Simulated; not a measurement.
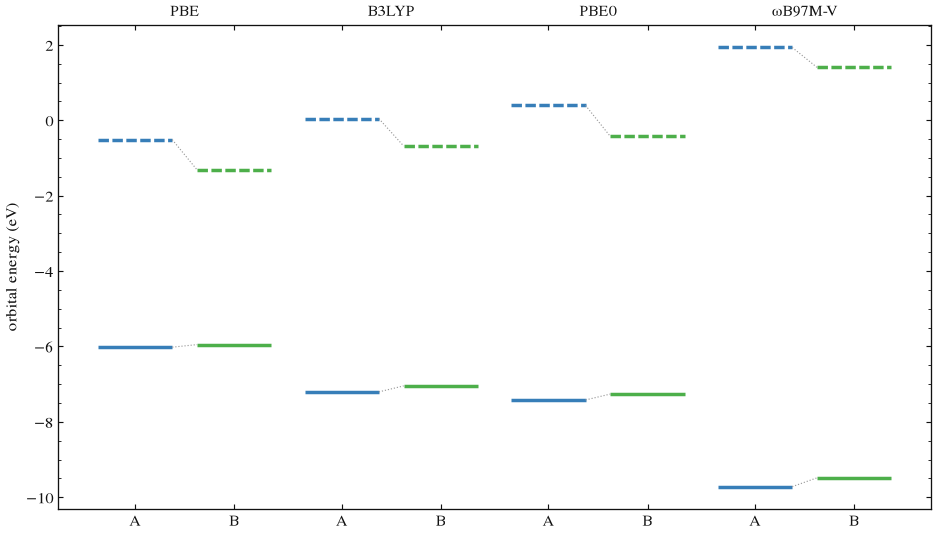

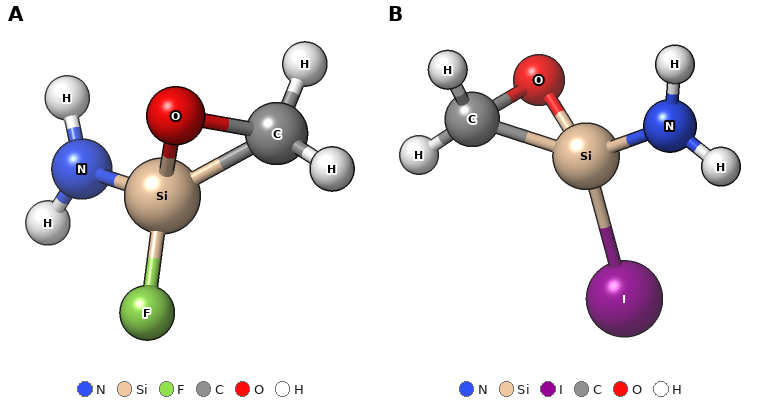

One change: A, CH₄FNOSi (SMILES N[Si@@]1(F)CO1), becomes B, CH₄INOSi (SMILES N[Si@@]1(I)CO1). F on Si is replaced by I. HOMO (solid) and LUMO (dashed) computed in def2-TZVPP at PBE0-D4/def2-TZVP geometries, both minima by their frequencies, gas phase. Empty levels above zero depend strongly on the basis.

> What does the change do to HOMO and LUMO?

PBE: the HOMO rises by 0.07 eV, the LUMO falls by 0.80 eV, and the separation goes from 5.50 to 4.64 eV. B3LYP: the HOMO rises by 0.16 eV, the LUMO falls by 0.73 eV, and the separation goes from 7.25 to 6.36 eV. PBE0: the HOMO rises by 0.16 eV, the LUMO falls by 0.82 eV, and the separation goes from 7.81 to 6.83 eV. ωB97M-V: the HOMO rises by 0.23 eV, the LUMO falls by 0.53 eV, and the separation goes from 11.65 to 10.89 eV.

> Do the functionals agree on the effect?

They agree on the direction for both levels; the HOMO shift lies between 0.07 and 0.23 eV and the LUMO shift between −0.82 and −0.53 eV, while the separations themselves differ by up to 6.3 eV between functionals.

Known limits of this run: core potentials past krypton; spin-orbit coupling is left out, and with I it can shift these values.
